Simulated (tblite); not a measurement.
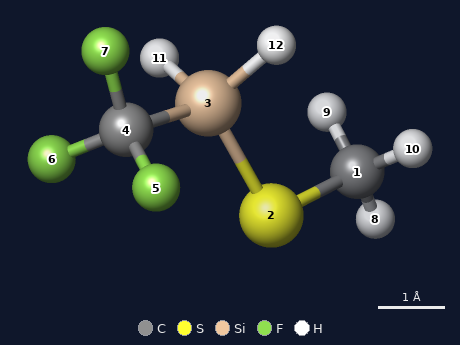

Starting structure of C2H5F3SSi. The picture is a ball-and-stick view, seen from a free direction.

Computed with tblite, GFN2-xTB geometry optimisation, gas phase.

```xyz
12

C     2.5063   -0.2119   -0.0930
S     0.8401   -0.7796   -0.6276
Si   -0.5365    0.3211    0.5763
C    -2.3026   -0.2073    0.3639
F    -2.4849   -1.5756    0.4330
F    -2.7897    0.3065   -0.7993
F    -3.0161    0.3885    1.4003
H     3.2600   -0.3652   -0.8881
H     2.3745    0.8824    0.1080
H     2.7641   -0.6814    0.8719
H    -0.4887    1.7459    0.1724
H    -0.1253    0.1760    1.9857
```

Q: What does the optimiser find from here?

A: Over 74 geometry steps the energy falls by 37.6 kJ/mol. H9 moves most after the best rigid fit: 0.41 Å. By element the largest moves are H 0.41 Å, F 0.21 Å, Si 0.18 Å, C 0.13 Å, S 0.09 Å. Near-neighbour distances that change, for instance: Si3–C4 1.856 → 1.933 Å, C4–F7 1.392 → 1.350 Å, C4–F5 1.382 → 1.344 Å, C1–H9 1.120 → 1.084 Å. Among the angles between lasting bonds that change: S2–Si3–C4 113.7° → 106.0°, C1–S2–Si3 105.1° → 99.2°, S2–C1–H9 104.3° → 109.7°. Among other motions, groups turn about C1–S2 by about 20°.

The structure at the end:

```xyz
12

C     2.4253   -0.1273   -0.1437
S     0.7821   -0.7194   -0.6724
Si   -0.4207    0.3328    0.7160
C    -2.2443   -0.1891    0.3449
F    -2.4679   -1.5079    0.4752
F    -2.6658    0.1537   -0.8845
F    -3.0852    0.4183    1.2091
H     3.1508   -0.6242   -0.7781
H     2.4882    0.9466   -0.2776
H     2.5955   -0.3935    0.8933
H    -0.3839    1.7779    0.5256
H    -0.1729   -0.0686    2.0957
```

The end point in the same view:

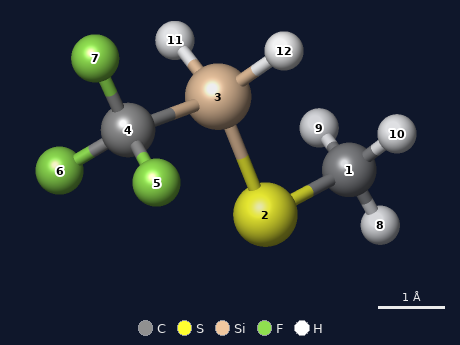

Time and hardware: the GFN2-xTB geometry optimisation behind this (12 atoms in its input) took 0.7 s on one thread of Arm Neoverse N1, with a peak memory of 0.18 GiB. The host was shared, so the time is rough.
